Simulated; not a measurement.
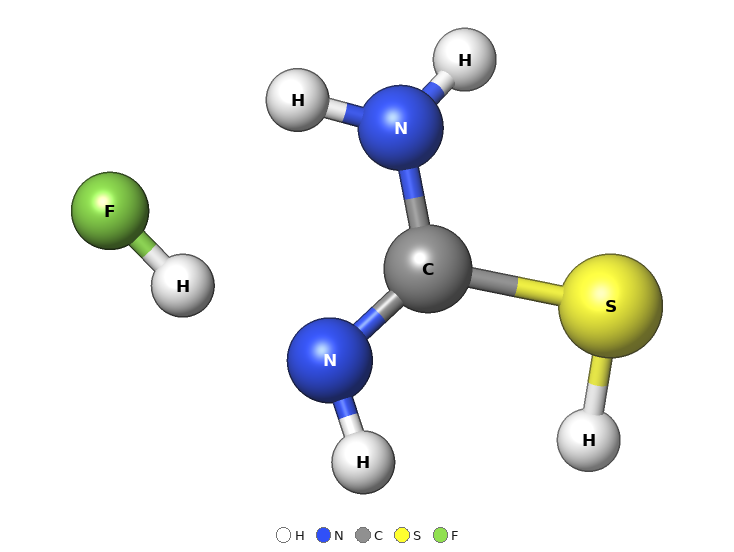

The structure as it stands in the input.

Input:

```yaml
crystal:
  periodic: [false, false, false]
  atoms:
    - {symbol: H, position_ang: [1.014669, 0.610754, -1.228337]}
    - {symbol: N, position_ang: [1.072441, -0.225876, -0.658967]}
    - {symbol: C, position_ang: [0.107337, -0.377776, 0.270080]}
    - {symbol: S, position_ang: [0.277824, -1.892205, 1.183626]}
    - {symbol: N, position_ang: [-0.771498, 0.530178, 0.464164]}
    - {symbol: H, position_ang: [-0.608621, 1.691042, -0.566004]}
    - {symbol: F, position_ang: [-0.260909, 2.233594, -1.306322]}
    - {symbol: H, position_ang: [1.531265, -1.034608, -1.035751]}
    - {symbol: H, position_ang: [-0.990713, -1.917105, 1.616202]}
    - {symbol: H, position_ang: [-1.371797, 0.382103, 1.261208]}
basis:
  gaussian: {orbitals: def2-TZVP}
hamiltonian: {xc: pbe0, dispersion: d4}
phonons: {temperatures: {t_min: 298.15, t_max: 900, t_step: 200}}
```

Output (its end):

```
mean field -17643.43239361 eV, -648.3841813173 hartree, gradient 3.1e-6 eV, S^2 0.000000; 0 other end points of the search recorded, 0 dependent functions left out
the calculation of the forces begins
reference -17643.43241731 eV, -648.3841821883 hartree; 25, 25 occupied and 166, 166 virtual orbitals, 1137 factors
these checks for a lower state are left out or cut short: stability, starts, cluster_reference, orbital_swaps, neighbouring_geometries, increment
1137 factors; their error is unknown
mean field -17643.43239448 eV, -648.3841813491 hartree, gradient 3.1e-6 eV, S^2 0.000000; 0 other end points of the search recorded, 0 dependent functions left out
the calculation of the forces begins
reference -17643.43241817 eV, -648.3841822197 hartree; 25, 25 occupied and 166, 166 virtual orbitals, 1137 factors
these checks for a lower state are left out or cut short: stability, starts, cluster_reference, orbital_swaps, neighbouring_geometries, increment
1137 factors; their error is unknown
mean field -17643.43232883 eV, -648.3841789366 hartree, gradient 3.1e-6 eV, S^2 0.000000; 0 other end points of the search recorded, 0 dependent functions left out
the calculation of the forces begins
reference -17643.43235253 eV, -648.3841798074 hartree; 25, 25 occupied and 166, 166 virtual orbitals, 1137 factors
these checks for a lower state are left out or cut short: stability, starts, cluster_reference, orbital_swaps, neighbouring_geometries, increment
1137 factors; their error is unknown
mean field -17643.43230901 eV, -648.3841782082 hartree, gradient 3.1e-6 eV, S^2 0.000000; 0 other end points of the search recorded, 0 dependent functions left out
the calculation of the forces begins
reference -17643.43233270 eV, -648.3841790789 hartree; 25, 25 occupied and 166, 166 virtual orbitals, 1137 factors
Total energy: -17643.59593007 eV, -648.3901911713 hartree
Atom 0 at     1.014669     0.610754    -1.228337 Å, force    -0.000582    -0.000234     0.000647 eV/Å
Atom 1 at     1.072441    -0.225876    -0.658967 Å, force     0.000040    -0.000238    -0.000657 eV/Å
Atom 2 at     0.107337    -0.377776     0.270080 Å, force     0.002461    -0.003949     0.000809 eV/Å
Atom 3 at     0.277824    -1.892205     1.183626 Å, force    -0.002322     0.003326    -0.000630 eV/Å
Atom 4 at    -0.771498     0.530178     0.464164 Å, force    -0.001769     0.002644     0.000666 eV/Å
Atom 5 at    -0.608621     1.691042    -0.566004 Å, force    -0.000318    -0.002637     0.001002 eV/Å
Atom 6 at    -0.260909     2.233594    -1.306322 Å, force     0.000883     0.001511    -0.001276 eV/Å
Atom 7 at     1.531265    -1.034608    -1.035751 Å, force    -0.000641     0.000608     0.000489 eV/Å
Atom 8 at    -0.990713    -1.917105     1.616202 Å, force     0.001659    -0.000574    -0.000959 eV/Å
Atom 9 at    -1.371797     0.382103     1.261208 Å, force     0.000589    -0.000457    -0.000092 eV/Å
Dipole moment:     0.019123    -0.795687     0.333170 e Å
Vibrations: 70.57 131.54 208.61 252.29 384.19 394.94 510.30 574.90 634.06 716.00 736.86 936.04 958.11 1074.28 1144.18 1268.20 1403.82 1618.34 1709.60 2730.81 2885.88 3526.92 3623.02 3721.88 cm⁻¹, zero-point energy 1.935105 eV
```

Time and hardware: the PBE0-D4/def2-TZVP vibrational analysis behind this (10 atoms in its input) needed 2.2 min (wall time) on 4 threads (processor not recorded). The program was a development build.
